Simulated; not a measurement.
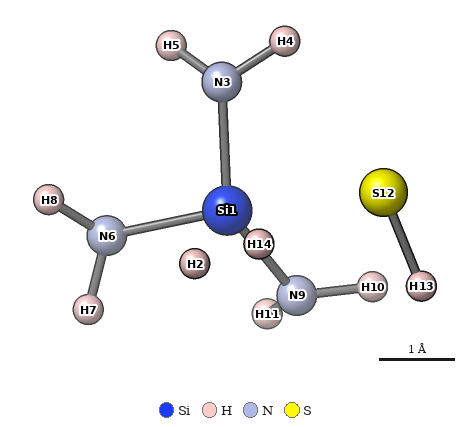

Figure 1. The structure as given in the input (ball-and-stick view, seen at a tilt; atoms are numbered from 1 in the order of the input). Bond lengths as drawn: H–N 1.02 Å, H–S 1.36 Å and N–Si 1.72 to 1.76 Å.

Molecular dynamics of SiN$_{3}$H$_{9}$S (part 1 of 3)

The run: molecular dynamics of SiN$_{3}$H$_{9}$S. Method and program: RKS PBE/6-31G*.

It belongs to a series of runs on one base structure; here: dynamics from the highest image of the converged band. Figures and captions count atoms from 1; the log counts them from 0 in places.

**The program's output**
```
Engine: dft, aarch64-unknown-linux-gnu
Functional definition: PBE
  parameter kappa = 0.804
  parameter beta = 0.06672455060314922
  exchange = pbe_x(kappa = kappa, mu = beta*pi^2/3)
  correlation = pbe_c(beta = beta)
1368 factors; their error is unknown
mean field evaluation 1: about -23295.2016 eV, gradient 9.9e1 eV
mean field evaluation 2: about -23240.5961 eV, gradient 1.7e2 eV
mean field evaluation 4: about -23313.8156 eV, gradient 1.6e1 eV
mean field evaluation 8: about -23314.5312 eV, gradient 1.4e-1 eV
mean field evaluation 16: about -23314.4553 eV, gradient 6.5e-4 eV
mean field -23314.45527471 eV, -856.7904282404 hartree, gradient 2.4e-5 eV, S^2 0.000000; 0 other end points of the search recorded, 0 dependent functions left out
the calculation of the forces begins
reference -23314.45530947 eV, -856.7904295175 hartree; 30, 30 occupied and 71, 71 virtual orbitals, 1368 factors
md step     0: t =     0.00 fs  T =   300.0 K  F+E_penalty+E_count = -23314.45527471 eV  E_kin = 0.465336 eV  conserved = -23313.98993872 eV  (32 SCF iters)
these checks for a lower state are left out or cut short: starts, cluster_reference, orbital_swaps, neighbouring_geometries, increment
1368 factors; their error is unknown
mean field -23314.43519874 eV, -856.7896904620 hartree, gradient 1.5e-5 eV, S^2 0.000000; 0 other end points of the search recorded, 0 dependent functions left out
the calculation of the forces begins
reference -23314.43523346 eV, -856.7896917380 hartree; 30, 30 occupied and 71, 71 virtual orbitals, 1368 factors
md step     1: t =     0.50 fs  T =   287.4 K  F+E_penalty+E_count = -23314.43519874 eV  E_kin = 0.445845 eV  conserved = -23313.98935423 eV  (31 SCF iters)
[... from here on the SCF iterations and repeated set-up lines of each step are left out, up to the last step ...]
md step     2: t =     1.00 fs  T =   254.7 K  F+E_penalty+E_count = -23314.38318947 eV  E_kin = 0.395102 eV  conserved = -23313.98808746 eV  (30 SCF iters)
md step     3: t =     1.50 fs  T =   214.1 K  F+E_penalty+E_count = -23314.31880731 eV  E_kin = 0.332163 eV  conserved = -23313.98664439 eV  (30 SCF iters)
md step     4: t =     2.00 fs  T =   179.8 K  F+E_penalty+E_count = -23314.26447825 eV  E_kin = 0.278886 eV  conserved = -23313.98559249 eV  (30 SCF iters)
md step     5: t =     2.50 fs  T =   162.0 K  F+E_penalty+E_count = -23314.23660592 eV  E_kin = 0.251278 eV  conserved = -23313.98532830 eV  (30 SCF iters)
md step     6: t =     3.00 fs  T =   163.5 K  F+E_penalty+E_count = -23314.23941304 eV  E_kin = 0.253541 eV  conserved = -23313.98587230 eV  (30 SCF iters)
md step     7: t =     3.50 fs  T =   179.0 K  F+E_penalty+E_count = -23314.26450289 eV  E_kin = 0.277595 eV  conserved = -23313.98690807 eV  (30 SCF iters)
md step     8: t =     4.00 fs  T =   198.3 K  F+E_penalty+E_count = -23314.29559993 eV  E_kin = 0.307575 eV  conserved = -23313.98802540 eV  (30 SCF iters)
md step     9: t =     4.50 fs  T =   210.2 K  F+E_penalty+E_count = -23314.31501390 eV  E_kin = 0.326121 eV  conserved = -23313.98889315 eV  (30 SCF iters)
md step    10: t =     5.00 fs  T =   206.3 K  F+E_penalty+E_count = -23314.30919633 eV  E_kin = 0.319953 eV  conserved = -23313.98924381 eV  (30 SCF iters)
md step    11: t =     5.50 fs  T =   183.3 K  F+E_penalty+E_count = -23314.27321834 eV  E_kin = 0.284372 eV  conserved = -23313.98884591 eV  (30 SCF iters)
md step    12: t =     6.00 fs  T =   146.1 K  F+E_penalty+E_count = -23314.21423244 eV  E_kin = 0.226585 eV  conserved = -23313.98764745 eV  (31 SCF iters)
md step    13: t =     6.50 fs  T =   106.8 K  F+E_penalty+E_count = -23314.15164120 eV  E_kin = 0.165589 eV  conserved = -23313.98605266 eV  (31 SCF iters)
md step    14: t =     7.00 fs  T =    80.8 K  F+E_penalty+E_count = -23314.11031732 eV  E_kin = 0.125389 eV  conserved = -23313.98492868 eV  (32 SCF iters)
md step    15: t =     7.50 fs  T =    78.9 K  F+E_penalty+E_count = -23314.10741893 eV  E_kin = 0.122383 eV  conserved = -23313.98503571 eV  (32 SCF iters)
md step    16: t =     8.00 fs  T =    99.9 K  F+E_penalty+E_count = -23314.14126269 eV  E_kin = 0.154930 eV  conserved = -23313.98633235 eV  (32 SCF iters)
md step    17: t =     8.50 fs  T =   131.5 K  F+E_penalty+E_count = -23314.19196065 eV  E_kin = 0.203956 eV  conserved = -23313.98800504 eV  (31 SCF iters)
md step    18: t =     9.00 fs  T =   157.5 K  F+E_penalty+E_count = -23314.23341877 eV  E_kin = 0.244244 eV  conserved = -23313.98917461 eV  (30 SCF iters)
md step    19: t =     9.50 fs  T =   165.9 K  F+E_penalty+E_count = -23314.24677678 eV  E_kin = 0.257346 eV  conserved = -23313.98943112 eV  (31 SCF iters)
md step    20: t =    10.00 fs  T =   153.7 K  F+E_penalty+E_count = -23314.22724258 eV  E_kin = 0.238415 eV  conserved = -23313.98882758 eV  (32 SCF iters)
md step    21: t =    10.50 fs  T =   126.4 K  F+E_penalty+E_count = -23314.18374679 eV  E_kin = 0.196084 eV  conserved = -23313.98766311 eV  (32 SCF iters)
md step    22: t =    11.00 fs  T =    95.4 K  F+E_penalty+E_count = -23314.13431762 eV  E_kin = 0.147953 eV  conserved = -23313.98636486 eV  (32 SCF iters)
md step    23: t =    11.50 fs  T =    73.3 K  F+E_penalty+E_count = -23314.09917648 eV  E_kin = 0.113751 eV  conserved = -23313.98542524 eV  (31 SCF iters)
md step    24: t =    12.00 fs  T =    69.4 K  F+E_penalty+E_count = -23314.09294306 eV  E_kin = 0.107713 eV  conserved = -23313.98522960 eV  (32 SCF iters)
md step    25: t =    12.50 fs  T =    85.6 K  F+E_penalty+E_count = -23314.11868862 eV  E_kin = 0.132851 eV  conserved = -23313.98583787 eV  (31 SCF iters)
md step    26: t =    13.00 fs  T =   116.1 K  F+E_penalty+E_count = -23314.16697270 eV  E_kin = 0.180009 eV  conserved = -23313.98696320 eV  (31 SCF iters)
md step    27: t =    13.50 fs  T =   149.6 K  F+E_penalty+E_count = -23314.22019645 eV  E_kin = 0.232026 eV  conserved = -23313.98817086 eV  (31 SCF iters)
md step    28: t =    14.00 fs  T =   174.3 K  F+E_penalty+E_count = -23314.25940923 eV  E_kin = 0.270335 eV  conserved = -23313.98907454 eV  (31 SCF iters)
md step    29: t =    14.50 fs  T =   181.3 K  F+E_penalty+E_count = -23314.27064524 eV  E_kin = 0.281275 eV  conserved = -23313.98937059 eV  (31 SCF iters)
md step    30: t =    15.00 fs  T =   168.3 K  F+E_penalty+E_count = -23314.24989704 eV  E_kin = 0.261050 eV  conserved = -23313.98884736 eV  (31 SCF iters)
md step    31: t =    15.50 fs  T =   141.0 K  F+E_penalty+E_count = -23314.20619542 eV  E_kin = 0.218650 eV  conserved = -23313.98754557 eV  (31 SCF iters)
md step    32: t =    16.00 fs  T =   112.4 K  F+E_penalty+E_count = -23314.16039017 eV  E_kin = 0.174414 eV  conserved = -23313.98597613 eV  (31 SCF iters)
md step    33: t =    16.50 fs  T =    97.9 K  F+E_penalty+E_count = -23314.13687065 eV  E_kin = 0.151859 eV  conserved = -23313.98501166 eV  (31 SCF iters)
md step    34: t =    17.00 fs  T =   106.5 K  F+E_penalty+E_count = -23314.15040144 eV  E_kin = 0.165131 eV  conserved = -23313.98527059 eV  (31 SCF iters)
md step    35: t =    17.50 fs  T =   135.7 K  F+E_penalty+E_count = -23314.19704722 eV  E_kin = 0.210484 eV  conserved = -23313.98656356 eV  (31 SCF iters)
md step    36: t =    18.00 fs  T =   173.3 K  F+E_penalty+E_count = -23314.25691726 eV  E_kin = 0.268832 eV  conserved = -23313.98808548 eV  (31 SCF iters)
md step    37: t =    18.50 fs  T =   204.4 K  F+E_penalty+E_count = -23314.30608319 eV  E_kin = 0.316989 eV  conserved = -23313.98909449 eV  (31 SCF iters)
md step    38: t =    19.00 fs  T =   218.4 K  F+E_penalty+E_count = -23314.32806534 eV  E_kin = 0.338763 eV  conserved = -23313.98930205 eV  (31 SCF iters)
md step    39: t =    19.50 fs  T =   212.8 K  F+E_penalty+E_count = -23314.31885917 eV  E_kin = 0.330077 eV  conserved = -23313.98878204 eV  (31 SCF iters)
md step    40: t =    20.00 fs  T =   192.4 K  F+E_penalty+E_count = -23314.28619661 eV  E_kin = 0.298424 eV  conserved = -23313.98777229 eV  (31 SCF iters)
md step    41: t =    20.50 fs  T =   167.1 K  F+E_penalty+E_count = -23314.24580595 eV  E_kin = 0.259199 eV  conserved = -23313.98660699 eV  (32 SCF iters)
md step    42: t =    21.00 fs  T =   148.4 K  F+E_penalty+E_count = -23314.21590591 eV  E_kin = 0.230198 eV  conserved = -23313.98570834 eV  (31 SCF iters)
md step    43: t =    21.50 fs  T =   145.1 K  F+E_penalty+E_count = -23314.21047428 eV  E_kin = 0.225020 eV  conserved = -23313.98545414 eV  (32 SCF iters)
md step    44: t =    22.00 fs  T =   159.6 K  F+E_penalty+E_count = -23314.23344949 eV  E_kin = 0.247497 eV  conserved = -23313.98595286 eV  (31 SCF iters)
md step    45: t =    22.50 fs  T =   187.0 K  F+E_penalty+E_count = -23314.27709004 eV  E_kin = 0.290120 eV  conserved = -23313.98696989 eV  (30 SCF iters)
md step    46: t =    23.00 fs  T =   217.5 K  F+E_penalty+E_count = -23314.32553329 eV  E_kin = 0.337441 eV  conserved = -23313.98809216 eV  (30 SCF iters)
md step    47: t =    23.50 fs  T =   240.0 K  F+E_penalty+E_count = -23314.36124350 eV  E_kin = 0.372316 eV  conserved = -23313.98892712 eV  (29 SCF iters)
md step    48: t =    24.00 fs  T =   246.4 K  F+E_penalty+E_count = -23314.37136958 eV  E_kin = 0.382198 eV  conserved = -23313.98917162 eV  (30 SCF iters)
md step    49: t =    24.50 fs  T =   234.7 K  F+E_penalty+E_count = -23314.35266277 eV  E_kin = 0.364021 eV  conserved = -23313.98864141 eV  (30 SCF iters)
md step    50: t =    25.00 fs  T =   210.6 K  F+E_penalty+E_count = -23314.31414537 eV  E_kin = 0.326727 eV  conserved = -23313.98741827 eV  (31 SCF iters)
md step    51: t =    25.50 fs  T =   186.5 K  F+E_penalty+E_count = -23314.27534436 eV  E_kin = 0.289328 eV  conserved = -23313.98601644 eV  (31 SCF iters)
md step    52: t =    26.00 fs  T =   175.9 K  F+E_penalty+E_count = -23314.25807125 eV  E_kin = 0.272845 eV  conserved = -23313.98522636 eV  (31 SCF iters)
md step    53: t =    26.50 fs  T =   186.3 K  F+E_penalty+E_count = -23314.27455886 eV  E_kin = 0.289030 eV  conserved = -23313.98552892 eV  (31 SCF iters)
md step    54: t =    27.00 fs  T =   215.2 K  F+E_penalty+E_count = -23314.32038939 eV  E_kin = 0.333724 eV  conserved = -23313.98666491 eV  (31 SCF iters)
md step    55: t =    27.50 fs  T =   251.6 K  F+E_penalty+E_count = -23314.37821325 eV  E_kin = 0.390309 eV  conserved = -23313.98790390 eV  (31 SCF iters)
md step    56: t =    28.00 fs  T =   283.6 K  F+E_penalty+E_count = -23314.42852878 eV  E_kin = 0.439860 eV  conserved = -23313.98866842 eV  (30 SCF iters)
md step    57: t =    28.50 fs  T =   302.9 K  F+E_penalty+E_count = -23314.45869718 eV  E_kin = 0.469891 eV  conserved = -23313.98880573 eV  (30 SCF iters)
md step    58: t =    29.00 fs  T =   307.8 K  F+E_penalty+E_count = -23314.46589256 eV  E_kin = 0.477470 eV  conserved = -23313.98842228 eV  (30 SCF iters)
md step    59: t =    29.50 fs  T =   301.8 K  F+E_penalty+E_count = -23314.45586317 eV  E_kin = 0.468189 eV  conserved = -23313.98767421 eV  (30 SCF iters)
md step    60: t =    30.00 fs  T =   292.5 K  F+E_penalty+E_count = -23314.44039905 eV  E_kin = 0.453641 eV  conserved = -23313.98675834 eV  (31 SCF iters)
md step    61: t =    30.50 fs  T =   288.8 K  F+E_penalty+E_count = -23314.43391800 eV  E_kin = 0.447934 eV  conserved = -23313.98598379 eV  (30 SCF iters)
md step    62: t =    31.00 fs  T =   298.3 K  F+E_penalty+E_count = -23314.44846805 eV  E_kin = 0.462765 eV  conserved = -23313.98570309 eV  (31 SCF iters)
md step    63: t =    31.50 fs  T =   323.8 K  F+E_penalty+E_count = -23314.48834763 eV  E_kin = 0.502262 eV  conserved = -23313.98608562 eV  (31 SCF iters)
md step    64: t =    32.00 fs  T =   361.4 K  F+E_penalty+E_count = -23314.54759325 eV  E_kin = 0.560612 eV  conserved = -23313.98698086 eV  (31 SCF iters)
md step    65: t =    32.50 fs  T =   402.5 K  F+E_penalty+E_count = -23314.61228033 eV  E_kin = 0.624256 eV  conserved = -23313.98802395 eV  (31 SCF iters)
md step    66: t =    33.00 fs  T =   436.7 K  F+E_penalty+E_count = -23314.66616748 eV  E_kin = 0.677334 eV  conserved = -23313.98883386 eV  (31 SCF iters)
md step    67: t =    33.50 fs  T =   456.2 K  F+E_penalty+E_count = -23314.69678793 eV  E_kin = 0.707677 eV  conserved = -23313.98911054 eV  (31 SCF iters)
md step    68: t =    34.00 fs  T =   458.8 K  F+E_penalty+E_count = -23314.70027058 eV  E_kin = 0.711590 eV  conserved = -23313.98868020 eV  (31 SCF iters)
md step    69: t =    34.50 fs  T =   448.9 K  F+E_penalty+E_count = -23314.68387763 eV  E_kin = 0.696254 eV  conserved = -23313.98762398 eV  (31 SCF iters)
md step    70: t =    35.00 fs  T =   437.1 K  F+E_penalty+E_count = -23314.66435789 eV  E_kin = 0.677956 eV  conserved = -23313.98640142 eV  (31 SCF iters)
md step    71: t =    35.50 fs  T =   435.2 K  F+E_penalty+E_count = -23314.66067100 eV  E_kin = 0.674984 eV  conserved = -23313.98568667 eV  (31 SCF iters)
md step    72: t =    36.00 fs  T =   450.0 K  F+E_penalty+E_count = -23314.68385886 eV  E_kin = 0.697977 eV  conserved = -23313.98588160 eV  (31 SCF iters)
md step    73: t =    36.50 fs  T =   479.8 K  F+E_penalty+E_count = -23314.73107772 eV  E_kin = 0.744282 eV  conserved = -23313.98679560 eV  (31 SCF iters)
md step    74: t =    37.00 fs  T =   516.0 K  F+E_penalty+E_count = -23314.78828678 eV  E_kin = 0.800416 eV  conserved = -23313.98787072 eV  (31 SCF iters)
md step    75: t =    37.50 fs  T =   547.9 K  F+E_penalty+E_count = -23314.83854517 eV  E_kin = 0.849916 eV  conserved = -23313.98862885 eV  (31 SCF iters)
md step    76: t =    38.00 fs  T =   567.8 K  F+E_penalty+E_count = -23314.86953739 eV  E_kin = 0.880676 eV  conserved = -23313.98886131 eV  (31 SCF iters)
md step    77: t =    38.50 fs  T =   572.9 K  F+E_penalty+E_count = -23314.87723988 eV  E_kin = 0.888690 eV  conserved = -23313.98854955 eV  (30 SCF iters)
md step    78: t =    39.00 fs  T =   566.5 K  F+E_penalty+E_count = -23314.86644511 eV  E_kin = 0.878660 eV  conserved = -23313.98778466 eV  (32 SCF iters)
md step    79: t =    39.50 fs  T =   556.0 K  F+E_penalty+E_count = -23314.84920131 eV  E_kin = 0.862403 eV  conserved = -23313.98679810 eV  (32 SCF iters)
md step    80: t =    40.00 fs  T =   551.2 K  F+E_penalty+E_count = -23314.84093542 eV  E_kin = 0.854958 eV  conserved = -23313.98597777 eV  (32 SCF iters)
md step    81: t =    40.50 fs  T =   560.0 K  F+E_penalty+E_count = -23314.85432103 eV  E_kin = 0.868601 eV  conserved = -23313.98572019 eV  (32 SCF iters)
md step    82: t =    41.00 fs  T =   584.8 K  F+E_penalty+E_count = -23314.89325010 eV  E_kin = 0.907076 eV  conserved = -23313.98617430 eV  (31 SCF iters)
md step    83: t =    41.50 fs  T =   621.1 K  F+E_penalty+E_count = -23314.95060779 eV  E_kin = 0.963469 eV  conserved = -23313.98713841 eV  (31 SCF iters)
md step    84: t =    42.00 fs  T =   659.6 K  F+E_penalty+E_count = -23315.01135035 eV  E_kin = 1.023147 eV  conserved = -23313.98820338 eV  (31 SCF iters)
md step    85: t =    42.50 fs  T =   689.8 K  F+E_penalty+E_count = -23315.05887792 eV  E_kin = 1.069926 eV  conserved = -23313.98895153 eV  (31 SCF iters)
md step    86: t =    43.00 fs  T =   704.4 K  F+E_penalty+E_count = -23315.08169888 eV  E_kin = 1.092636 eV  conserved = -23313.98906277 eV  (31 SCF iters)
md step    87: t =    43.50 fs  T =   702.8 K  F+E_penalty+E_count = -23315.07848124 eV  E_kin = 1.090074 eV  conserved = -23313.98840766 eV  (31 SCF iters)
md step    88: t =    44.00 fs  T =   691.5 K  F+E_penalty+E_count = -23315.05979710 eV  E_kin = 1.072585 eV  conserved = -23313.98721168 eV  (32 SCF iters)
md step    89: t =    44.50 fs  T =   682.2 K  F+E_penalty+E_count = -23315.04427458 eV  E_kin = 1.058176 eV  conserved = -23313.98609849 eV  (32 SCF iters)
md step    90: t =    45.00 fs  T =   685.5 K  F+E_penalty+E_count = -23315.04900365 eV  E_kin = 1.063261 eV  conserved = -23313.98574234 eV  (32 SCF iters)
md step    91: t =    45.50 fs  T =   704.8 K  F+E_penalty+E_count = -23315.07953354 eV  E_kin = 1.093217 eV  conserved = -23313.98631680 eV  (31 SCF iters)
md step    92: t =    46.00 fs  T =   734.9 K  F+E_penalty+E_count = -23315.12731328 eV  E_kin = 1.139964 eV  conserved = -23313.98734960 eV  (31 SCF iters)
md step    93: t =    46.50 fs  T =   766.1 K  F+E_penalty+E_count = -23315.17653195 eV  E_kin = 1.188346 eV  conserved = -23313.98818595 eV  (31 SCF iters)
md step    94: t =    47.00 fs  T =   790.0 K  F+E_penalty+E_count = -23315.21389607 eV  E_kin = 1.225405 eV  conserved = -23313.98849132 eV  (32 SCF iters)
md step    95: t =    47.50 fs  T =   803.1 K  F+E_penalty+E_count = -23315.23406130 eV  E_kin = 1.245754 eV  conserved = -23313.98830769 eV  (32 SCF iters)
md step    96: t =    48.00 fs  T =   806.9 K  F+E_penalty+E_count = -23315.23946824 eV  E_kin = 1.251653 eV  conserved = -23313.98781486 eV  (32 SCF iters)
md step    97: t =    48.50 fs  T =   806.2 K  F+E_penalty+E_count = -23315.23774267 eV  E_kin = 1.250573 eV  conserved = -23313.98717006 eV  (32 SCF iters)
```

The PBE/6-31G* dynamics run behind this (14 atoms in its input) took 8.3 min of wall time on 2 threads of Arm Neoverse V1, with a peak memory of 0.15 GiB. Command: `dft run input.yaml --threads 2 --pin off --max-ram 3072MiB --backend cpu --events-out ev --progress --plain --runs-dir out`. The host was shared with other jobs. The program was a development build.
